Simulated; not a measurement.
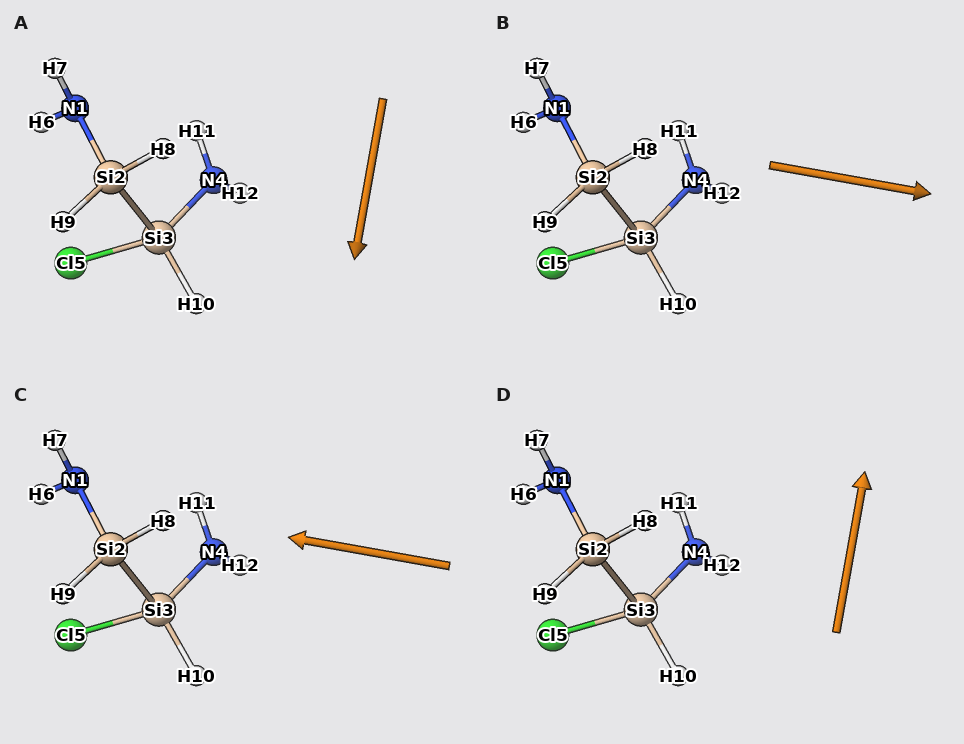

The same molecule four times, each with an arrow. Computed geometry: PBE-D4/def2-SVP optimisation. No frequency run is at hand to confirm it as a minimum. Level of theory: RKS PBE-D4/def2-SVP.

> Which arrow points along the dipole moment, from the negative to the positive end?

D. The dipole moment is 1.84 D; it points from the side of H10 to the side of H7 (the outermost atoms at the two ends).

Timing: the run behind this (12 atoms in its input) needed 36 s on 4 threads of Arm Neoverse V2. The host was shared, and the program was a development build.
